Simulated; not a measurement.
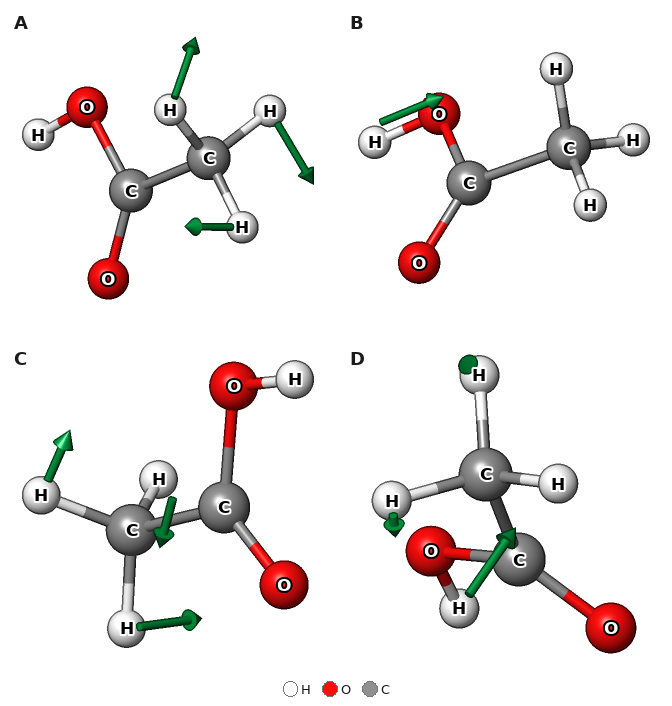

4 normal modes of one molecule or complex, as arrows. Harmonic vibrations computed with RKS PBE0-D4/def2-TZVP at a stationary point of the same level.

Question: Match the panels to the wavenumbers 74 cm⁻¹, 677 cm⁻¹, 1468 cm⁻¹, 3787 cm⁻¹.

Answer: A: 74 cm⁻¹, a torsion or out-of-plane motion in which bond lengths and bond angles hardly change
B: 3787 cm⁻¹, O–H stretching
C: 1468 cm⁻¹, H–C–H bending
D: 677 cm⁻¹

The PBE0-D4/def2-TZVP vibrational analysis behind this (8 atoms in its input) took 76 s on 2 threads (processor not recorded). The program was a development build.
